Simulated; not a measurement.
## Run report: C3H12BNO, geometry relaxation (part 1 of 2)

- system: C3H12BNO
- method: RKS r2SCAN-D4/6-31G*

The input holds or restrains some coordinates. It belongs to a series of runs on one base structure; here: pulled along the bonds that form and break, towards end A. Figures and captions count atoms from 1; the log counts them from 0 in places.

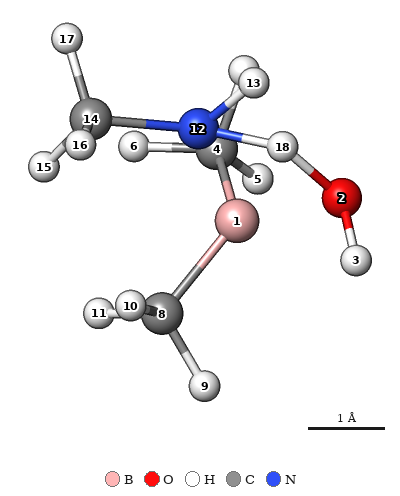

Fig. 1: The input geometry (ball-and-stick view, seen at an oblique angle; atoms are numbered from 1 in the order of the input). Bond lengths as drawn: B–C 1.60 Å, C–H 1.11 Å, C–N 1.47 Å, H–N 1.06 to 1.16 Å and H–O 1.01 to 1.14 Å.

The input
```yaml
crystal:
  periodic: [false, false, false]
  atoms:
    - { symbol: B, position_ang: [0.0, 0.0, 0.0] }
    - { symbol: O, position_ang: [0.0, 0.0, 1.76] }
    - { symbol: H, position_ang: [-0.9095, -0.2814, 2.0971] }
    - { symbol: C, position_ang: [1.3856, 0.0, -0.8] }
    - { symbol: H, position_ang: [1.7152, -1.0462, -0.9702] }
    - { symbol: H, position_ang: [1.2491, 0.508, -1.7774] }
    - { symbol: H, position_ang: [2.1552, 0.5381, -0.2082] }
    - { symbol: C, position_ang: [-1.3856, 0.0, -0.8] }
    - { symbol: H, position_ang: [-1.9458, -0.9305, -0.5708] }
    - { symbol: H, position_ang: [-1.9898, 0.8797, -0.4946] }
    - { symbol: H, position_ang: [-1.1839, 0.0508, -1.8903] }
    - { symbol: "N", position_ang: [0.0829, 1.7537, 0.5833] }
    - { symbol: H, position_ang: [0.4765, 1.9752, 1.5423] }
    - { symbol: C, position_ang: [-0.397, 2.8399, -0.283] }
    - { symbol: H, position_ang: [-0.6674, 2.4284, -1.2779] }
    - { symbol: H, position_ang: [-1.2899, 3.3132, 0.1762] }
    - { symbol: H, position_ang: [0.4035, 3.5996, -0.4026] }
    - { symbol: H, position_ang: [0.0529, 1.1189, 1.5507] }
basis:
  gaussian: { orbitals: "6-31G*" }
hamiltonian:
  xc: r2scan
  dispersion: d4
relax:
  f_tol: 0.15
  max_steps: 25
  restrain:
    - { distance: [0, 11], at: 2.75, k: 30.0 }
    - { distance: [17, 1], at: 2.21, k: 30.0 }
    - { distance: [0, 1], at: 1.41, k: 30.0 }
    - { distance: [17, 11], at: 1.06, k: 30.0 }
```

Launched with:
```bash
dft run input.yaml --threads 4 --pin off --max-ram 5120MiB --backend cpu --events-out ev --progress --plain --runs-dir out
```

The program's output
```
The last accepted step is kept in [file] (removed where the run ends without a failure and the disk answers)
Engine: dft, aarch64-unknown-linux-gnu
Functional definition: r2SCAN
  parameter k0 = 0.174
  parameter k1 = 0.065
  parameter a1 = 4.9479
  exchange = r2scan_x(k0 = k0, k1 = k1, a1 = a1)
  correlation = r2scan_c
1501 factors; their error is unknown
mean field evaluation 1: about -7497.1072 eV, gradient 8.3e1 eV
mean field evaluation 2: about -7478.6797 eV, gradient 1.2e2 eV
mean field evaluation 4: about -7511.7903 eV, gradient 5.4e0 eV
mean field evaluation 8: about -7511.8531 eV, gradient 2.2e-1 eV
mean field evaluation 16: about -7511.7586 eV, gradient 5.5e-4 eV
mean field -7511.75864869 eV, -276.0520386865 hartree, gradient 1.4e-5 eV, S^2 0.000000; 0 other end points of the search recorded, 0 dependent functions left out
the calculation of the forces begins
reference -7511.75865683 eV, -276.0520389855 hartree; 25, 25 occupied and 89, 89 virtual orbitals, 1501 factors
relax step   1: F+E_penalty+E_count = -7511.85751872 eV  Δ(F+E_penalty+E_count) = +0.000e0 eV  max|allowed force component| = 4.858e0 eV/Å  E_restraint = 31.31785525 eV  max|allowed force component, restraints' pulls added| = 3.608e1 eV/Å  Δτ_max = 0.0000 Å  (30 SCF iters, accepted)
  distance B 0 - N 11 = 1.8500 Å
  distance H 17 - O 1 = 1.1395 Å
  distance B 0 - O 1 = 1.7600 Å
  distance H 17 - N 11 = 1.1575 Å
these checks for a lower state are left out or cut short: starts, cluster_reference, orbital_swaps, neighbouring_geometries, increment
1501 factors; their error is unknown
mean field -7511.79094776 eV, -276.0532256553 hartree, gradient 1.9e-5 eV, S^2 0.000000; 0 other end points of the search recorded, 0 dependent functions left out
[... from here on the field's lines of each further geometry are left out, up to the last ...]
relax step   2: F+E_penalty+E_count = -7511.88926525 eV  Δ(F+E_penalty+E_count) = -3.175e-2 eV  max|allowed force component| = 4.633e0 eV/Å  E_restraint = 16.24994083 eV  max|allowed force component, restraints' pulls added| = 2.418e1 eV/Å  Δτ_max = 0.1948 Å  (34 SCF iters, accepted)
relax step   3: F+E_penalty+E_count = -7512.14082268 eV  Δ(F+E_penalty+E_count) = -2.516e-1 eV  max|allowed force component| = 5.393e0 eV/Å  E_restraint = 6.04081135 eV  max|allowed force component, restraints' pulls added| = 1.415e1 eV/Å  Δτ_max = 0.1949 Å  (34 SCF iters, accepted)
relax step   4: F+E_penalty+E_count = -7513.44083074 eV  Δ(F+E_penalty+E_count) = -1.300e0 eV  max|allowed force component| = 4.288e0 eV/Å  E_restraint = 1.13119149 eV  max|allowed force component, restraints' pulls added| = 4.938e0 eV/Å  Δτ_max = 0.1949 Å  (34 SCF iters, accepted)
relax step   5: F+E_penalty+E_count = -7515.14696964 eV  Δ(F+E_penalty+E_count) = -1.706e0 eV  max|allowed force component| = 4.399e0 eV/Å  E_restraint = 0.11128745 eV  max|allowed force component, restraints' pulls added| = 4.111e0 eV/Å  Δτ_max = 0.1999 Å  (30 SCF iters, accepted)
relax step   6: F+E_penalty+E_count = -7516.06211134 eV  Δ(F+E_penalty+E_count) = -9.151e-1 eV  max|allowed force component| = 4.558e0 eV/Å  E_restraint = 0.04740076 eV  max|allowed force component, restraints' pulls added| = 3.912e0 eV/Å  Δτ_max = 0.1912 Å  (30 SCF iters, accepted)
relax step   7: F+E_penalty+E_count = -7516.46645167 eV  Δ(F+E_penalty+E_count) = -4.043e-1 eV  max|allowed force component| = 1.913e0 eV/Å  E_restraint = 0.02486240 eV  max|allowed force component, restraints' pulls added| = 1.353e0 eV/Å  Δτ_max = 0.2000 Å  (28 SCF iters, accepted)
relax step   8: F+E_penalty+E_count = -7516.59601166 eV  Δ(F+E_penalty+E_count) = -1.296e-1 eV  max|allowed force component| = 1.073e0 eV/Å  E_restraint = 0.01872736 eV  max|allowed force component, restraints' pulls added| = 5.712e-1 eV/Å  Δτ_max = 0.2000 Å  (28 SCF iters, accepted)
relax step   9: F+E_penalty+E_count = -7516.65631025 eV  Δ(F+E_penalty+E_count) = -6.030e-2 eV  max|allowed force component| = 7.718e-1 eV/Å  E_restraint = 0.01126952 eV  max|allowed force component, restraints' pulls added| = 6.104e-1 eV/Å  Δτ_max = 0.1944 Å  (28 SCF iters, accepted)
relax step  10: F+E_penalty+E_count = -7516.68833222 eV  Δ(F+E_penalty+E_count) = -3.202e-2 eV  max|allowed force component| = 7.629e-1 eV/Å  E_restraint = 0.00930377 eV  max|allowed force component, restraints' pulls added| = 4.439e-1 eV/Å  Δτ_max = 0.1990 Å  (27 SCF iters, accepted)
relax step  11: F+E_penalty+E_count = -7516.73598236 eV  Δ(F+E_penalty+E_count) = -4.765e-2 eV  max|allowed force component| = 6.927e-1 eV/Å  E_restraint = 0.01043522 eV  max|allowed force component, restraints' pulls added| = 1.346e-1 eV/Å  Δτ_max = 0.1997 Å  (27 SCF iters, accepted)
relax step  12: F+E_penalty+E_count = -7516.75954844 eV  Δ(F+E_penalty+E_count) = -2.357e-2 eV  max|allowed force component| = 7.218e-1 eV/Å  E_restraint = 0.00924639 eV  max|allowed force component, restraints' pulls added| = 2.361e-1 eV/Å  Δτ_max = 0.1977 Å  (28 SCF iters, accepted)
relax step  13: F+E_penalty+E_count = -7516.78631742 eV  Δ(F+E_penalty+E_count) = -2.677e-2 eV  max|allowed force component| = 6.372e-1 eV/Å  E_restraint = 0.01054376 eV  max|allowed force component, restraints' pulls added| = 3.170e-1 eV/Å  Δτ_max = 0.1952 Å  (27 SCF iters, accepted)
relax step  14: F+E_penalty+E_count = -7516.80497014 eV  Δ(F+E_penalty+E_count) = -1.865e-2 eV  max|allowed force component| = 6.846e-1 eV/Å  E_restraint = 0.00874327 eV  max|allowed force component, restraints' pulls added| = 3.783e-1 eV/Å  Δτ_max = 0.1924 Å  (28 SCF iters, accepted)
relax step  15: F+E_penalty+E_count = -7516.82614602 eV  Δ(F+E_penalty+E_count) = -2.118e-2 eV  max|allowed force component| = 7.075e-1 eV/Å  E_restraint = 0.00926592 eV  max|allowed force component, restraints' pulls added| = 3.723e-1 eV/Å  Δτ_max = 0.1949 Å  (27 SCF iters, accepted)
relax step  16: F+E_penalty+E_count = -7516.83591926 eV  Δ(F+E_penalty+E_count) = -9.773e-3 eV  max|allowed force component| = 7.856e-1 eV/Å  E_restraint = 0.00752924 eV  max|allowed force component, restraints' pulls added| = 3.856e-1 eV/Å  Δτ_max = 0.1960 Å  (28 SCF iters, accepted)
the calculation of the forces begins
reference -7516.76582835 eV, -276.2360491448 hartree; 25, 25 occupied and 89, 89 virtual orbitals, 1501 factors
relax step  17: F+E_penalty+E_count = -7516.85501492 eV  Δ(F+E_penalty+E_count) = -1.910e-2 eV  max|allowed force component| = 6.014e-1 eV/Å  E_restraint = 0.01061883 eV  max|allowed force component, restraints' pulls added| = 1.237e-1 eV/Å  Δτ_max = 0.2000 Å  (28 SCF iters, accepted)
```

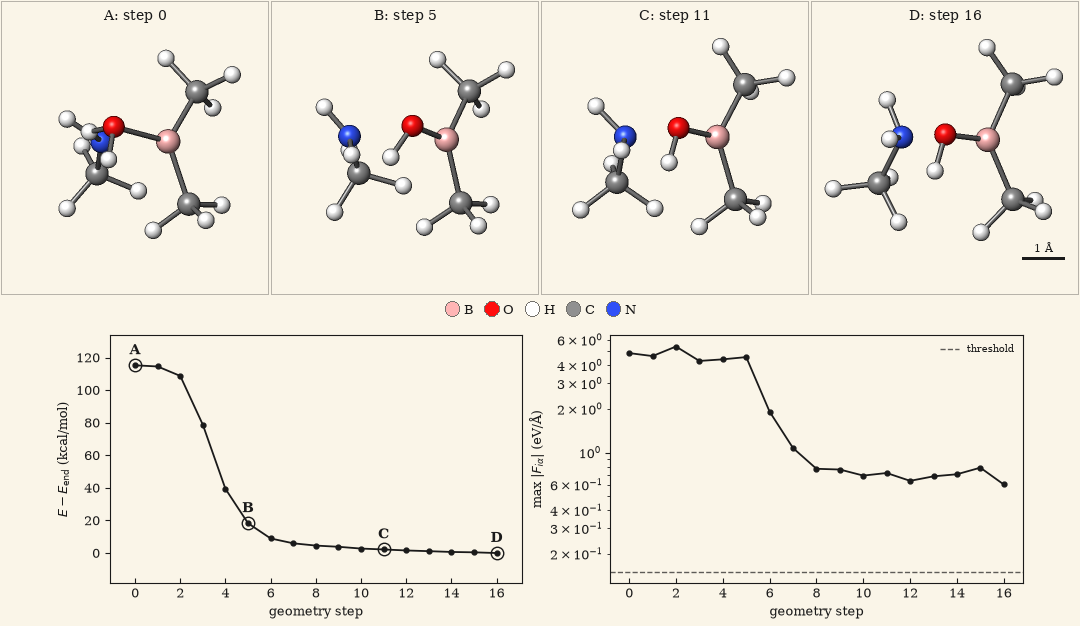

Fig. 2: Frames of the restrained relaxation (ball-and-stick view, seen at an oblique angle) above the curves, on which the letters mark them (the first geometry is step 0 here and step 1 in the log).

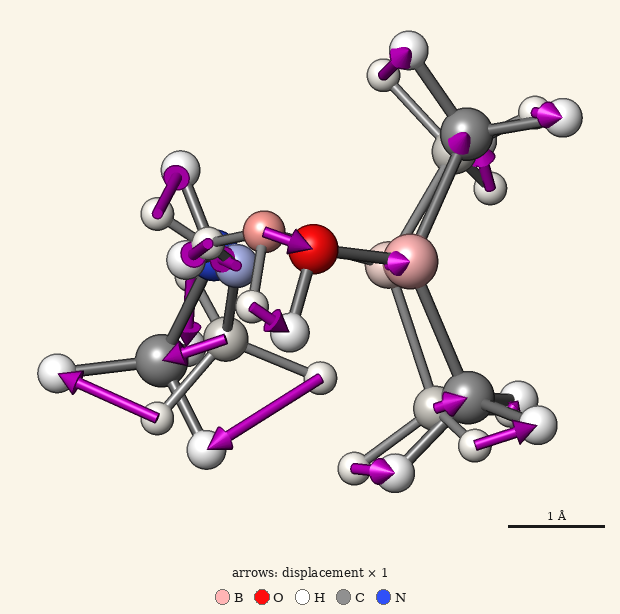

Fig. 3: Start (faint) and end (solid) with the displacements as pink arrows, at true length (ball-and-stick view, seen at an oblique angle). The two geometries are laid on each other by the best rigid fit. The energy falls by 115.2 kcal/mol in 16 geometry steps. The largest force component goes from 4.9 to 0.6 eV/Å. The largest move after the best rigid fit is that of H15, 1.49 Å. Largest moves by element: H 1.49 Å, C 0.72 Å, N 0.66 Å, O 0.56 Å, B 0.35 Å. Distances before and after: O2–H18 1.140 → 2.216 Å, B1–O2 1.760 → 1.398 Å, N12–H18 1.157 → 1.038 Å, O2–H3 1.010 → 0.969 Å. Bonds break: O2–H18 (1.14 → 2.22 Å). Among the angles that change: H13–N12–H18 50.8° → 105.6°, C14–N12–H18 152.8° → 111.5°, H13–N12–C14 120.0° → 110.7°. (Atoms are counted from 1 in the order of the input.)

```
  distance B 0 - N 11 = 2.7450 Å
  distance H 17 - O 1 = 2.2156 Å
  distance B 0 - O 1 = 1.3975 Å
  distance H 17 - N 11 = 1.0377 Å
1501 factors; their error is unknown
mean field -7516.76581976 eV, -276.2360488293 hartree, gradient 3.5e-5 eV, S^2 0.000000; 1 other end points of the search recorded, 0 dependent functions left out
the calculation of the forces begins
reference -7516.76582834 eV, -276.2360491448 hartree; 25, 25 occupied and 89, 89 virtual orbitals, 1501 factors
Total energy: -7516.85502351 eV, -276.2393270066 hartree
Atom 0 at    -0.001012    -0.354473    -0.004039 Å, force     0.077602     0.131700     0.391720 eV/Å
Atom 1 at    -0.178134    -0.404808     1.381300 Å, force    -0.038163    -0.058794    -0.395825 eV/Å
Atom 2 at    -1.124715    -0.391650     1.589685 Å, force    -0.022426    -0.048748     0.029484 eV/Å
Atom 3 at     1.477378    -0.466671    -0.526260 Å, force     0.012278    -0.118759    -0.058732 eV/Å
Atom 4 at     1.639221    -1.453758    -0.988840 Å, force     0.024751     0.008317     0.000793 eV/Å
Atom 5 at     1.668196     0.279519    -1.307312 Å, force     0.005106    -0.021702     0.021913 eV/Å
Atom 6 at     2.223592    -0.347559     0.268507 Å, force    -0.014441     0.003841    -0.001514 eV/Å
Atom 7 at    -1.265925    -0.355422    -0.958361 Å, force    -0.093857     0.000051    -0.019848 eV/Å
Atom 8 at    -1.659029    -1.381965    -1.079514 Å, force     0.073799     0.123703     0.019496 eV/Å
Atom 9 at    -2.097981     0.251971    -0.564433 Å, force     0.043455    -0.058311    -0.032932 eV/Å
Atom 10 at    -1.031861     0.016154    -1.964701 Å, force    -0.019857    -0.021196     0.058127 eV/Å
Atom 11 at     0.293526     2.342137     0.416041 Å, force    -0.236695    -0.446535     0.589825 eV/Å
Atom 12 at     1.208040     2.727398     0.651963 Å, force    -0.057450     0.010749    -0.049505 eV/Å
Atom 13 at    -0.653059     3.410413     0.103800 Å, force    -0.018940     0.029883     0.022403 eV/Å
Atom 14 at    -1.595428     2.964201    -0.241755 Å, force     0.042144     0.018899     0.031439 eV/Å
Atom 15 at    -0.890123     4.102197     0.934228 Å, force     0.029198    -0.031458    -0.017330 eV/Å
Atom 16 at    -0.255663     4.009619    -0.724801 Å, force    -0.017744    -0.036554     0.011863 eV/Å
Atom 17 at    -0.005023     1.800096     1.249093 Å, force     0.211242     0.514915    -0.601377 eV/Å
Dipole moment:    -0.273240     0.274252     0.139474 e Å
```

Trajectory as extended XYZ (Å, eV, eV/Å), 17 frames, from step=1 to step=17
```
18
Properties=species:S:1:pos:R:3:forces:R:3 step=1 energy=-7511.85752
B     0.0000    0.0000    0.0000    0.6919   4.8577   1.0959
O     0.0000    0.0000    1.7600   -0.8502  -4.5445   0.6190
H    -0.9095   -0.2814    2.0971    1.4927   0.5701  -0.6152
C     1.3856    0.0000   -0.8000    0.2822  -1.5527   0.9978
H     1.7152   -1.0462   -0.9702    0.3253   0.3234  -0.3898
H     1.2491    0.5080   -1.7774   -0.0238  -0.2328   0.4790
H     2.1552    0.5381   -0.2082   -0.2252  -0.4018  -0.4279
C    -1.3856    0.0000   -0.8000   -0.1061  -0.8634   0.8260
H    -1.9458   -0.9305   -0.5708   -0.1762   0.3121  -0.3997
H    -1.9898    0.8797   -0.4946    0.0577  -0.6117  -0.1632
H    -1.1839    0.0508   -1.8903   -0.1963  -0.1438   0.4778
N     0.0829    1.7537    0.5833    0.3196   1.7885  -3.0246
H     0.4765    1.9752    1.5423    1.9128   3.3833  -1.7922
C    -0.3970    2.8399   -0.2830    0.3664   0.3285   1.5807
H    -0.6674    2.4284   -1.2779    0.2321   0.0885   0.6133
H    -1.2899    3.3132    0.1762    0.1018   0.2293  -0.5144
H     0.4035    3.5996   -0.4026   -0.4468  -0.0426  -0.2322
H     0.0529    1.1189    1.5507   -3.7580  -3.4881   0.8697
18
Properties=species:S:1:pos:R:3:forces:R:3 step=2 energy=-7511.88926
B    -0.0012   -0.1272    0.0277    0.2000   4.0167   1.4850
O    -0.0086   -0.1858    1.7021   -0.1542  -1.3621  -1.2955
H    -0.9108   -0.2975    2.0959    0.6939  -0.1593  -0.8243
C     1.3841   -0.0187   -0.7885   -0.1135  -0.9826   0.8850
H     1.7238   -1.0473   -0.9772    0.5064   0.0111  -0.4000
H     1.2467    0.5026   -1.7664   -0.1343  -0.3754   0.6680
H     2.1522    0.5320   -0.2114   -0.2320  -0.4604  -0.2413
C    -1.3834   -0.0126   -0.7898    0.3102  -0.7872   0.5845
H    -1.9528   -0.9304   -0.5765   -0.4288   0.0955  -0.3261
H    -1.9870    0.8711   -0.4944    0.1948  -0.5871   0.0182
H    -1.1855    0.0482   -1.8821   -0.1599  -0.1524   0.5286
N     0.0966    1.8998    0.6153    1.4572  -3.0858   0.3403
H     0.5104    2.0424    1.5409    3.1600   4.6327  -0.4764
C    -0.4004    2.8732   -0.2786   -0.4929   1.1061   1.1639
H    -0.6625    2.4291   -1.2665    0.2552   0.0248   0.7142
H    -1.2948    3.3228    0.1708   -0.2972   0.7359  -0.6310
H     0.4005    3.6094   -0.4079   -0.3455   0.4584  -0.4140
H     0.0247    1.2362    1.5214   -4.4194  -3.1288  -1.7792
18
Properties=species:S:1:pos:R:3:forces:R:3 step=3 energy=-7512.14082
B    -0.0088   -0.2533    0.0632    0.1006   3.5766   1.4599
O    -0.0027   -0.3648    1.6252   -0.9295  -0.7248  -1.6993
H    -0.9064   -0.3036    2.0813    1.3758  -0.4430  -1.4605
C     1.3776   -0.0300   -0.7763   -0.4120  -0.9204   0.8272
H     1.7307   -1.0476   -0.9817    0.6338  -0.0993  -0.4142
H     1.2435    0.4971   -1.7567   -0.2737  -0.4593   0.8063
H     2.1489    0.5260   -0.2125   -0.2621  -0.4742  -0.0715
C    -1.3776   -0.0230   -0.7823    0.4313  -0.8815   0.5674
H    -1.9599   -0.9299   -0.5804   -0.6359  -0.0221  -0.3267
H    -1.9826    0.8638   -0.4926    0.3169  -0.5976   0.1344
H    -1.1867    0.0463   -1.8756   -0.0778  -0.1575   0.5648
N     0.1240    2.0072    0.6604    2.0190  -4.2734   1.7273
H     0.5609    2.1086    1.5483    4.3154   5.3932   0.2204
C    -0.4062    2.8913   -0.2670   -0.7650   1.3559   0.4972
H    -0.6589    2.4278   -1.2553    0.3042  -0.0364   0.8455
H    -1.3017    3.3353    0.1624   -0.5853   0.9507  -0.6056
H     0.3947    3.6169   -0.4143   -0.3665   0.6540  -0.4728
H    -0.0369    1.3793    1.4883   -5.1893  -2.8410  -2.5997
18
Properties=species:S:1:pos:R:3:forces:R:3 step=4 energy=-7513.44083
B    -0.0193   -0.3539    0.0941    0.2700   3.5725   0.2114
O    -0.0027   -0.5375    1.5349   -1.3894   0.0512  -0.6141
H    -0.8737   -0.3169    2.0392    1.7174  -0.9071  -1.7443
C     1.3671   -0.0511   -0.7585   -0.4505  -0.9785   0.6352
H     1.7467   -1.0525   -0.9906    0.6571  -0.1333  -0.3805
H     1.2337    0.4846   -1.7360   -0.3855  -0.4885   0.8265
H     2.1413    0.5133   -0.2103   -0.2876  -0.4688   0.0966
C    -1.3709   -0.0432   -0.7706    0.2998  -0.8215   0.5668
H    -1.9786   -0.9334   -0.5876   -0.7266  -0.1138  -0.3151
H    -1.9727    0.8490   -0.4869    0.3630  -0.5739   0.2153
H    -1.1864    0.0417   -1.8625    0.0219  -0.1834   0.5396
N     0.1688    2.1044    0.7146    1.1919  -4.2293   2.0480
H     0.6558    2.2103    1.5637    3.7498   4.2882  -0.0093
C    -0.4122    2.9163   -0.2550   -0.2583   1.1058   0.2662
H    -0.6510    2.4247   -1.2354    0.3553  -0.0938   0.8946
H    -1.3169    3.3599    0.1472   -0.5924   0.8917  -0.4729
H     0.3846    3.6364   -0.4275   -0.3925   0.8138  -0.5314
H    -0.1615    1.4953    1.4618   -4.1435  -1.7313  -2.2326
```

The r2SCAN-D4/6-31G* relaxation behind this (18 atoms in its input) needed 39 s (wall time) on 4 threads of Arm Neoverse V2, with a peak memory of 0.21 GiB. The host was shared with other jobs. The program was a development build.
